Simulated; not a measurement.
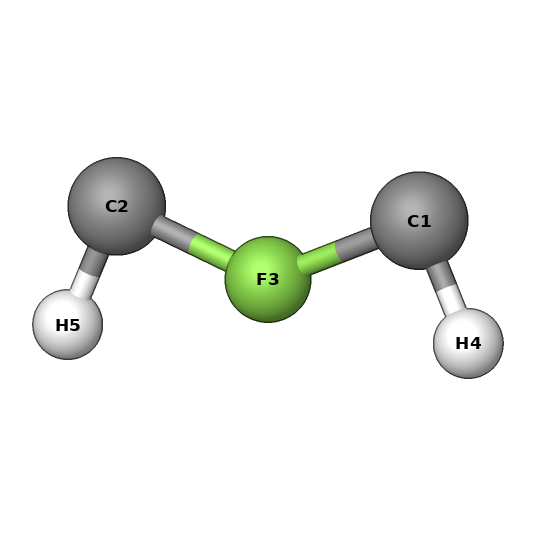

Atoms carry their numbers in the input. Charge −1, singlet. The geometry was computed by an optimisation with PBE0-D4/def2-TZVPD. No frequency run is at hand to confirm it as a minimum.

How are the neighbours of atom 1 arranged?

Answer. C1 has 2 neighbours (F3 at 1.52, H4 at 1.12 Å); the arrangement is bent.

What is the geometry at F3?

Answer. F3 has 2 neighbours (C1 at 1.52, C2 at 1.52 Å); the arrangement is bent.

The PBE0-D4/def2-TZVPD run behind this (5 atoms in its input) took 9 s of wall time on 2 threads of Arm Neoverse V1. The host was shared, and the program was a development build.
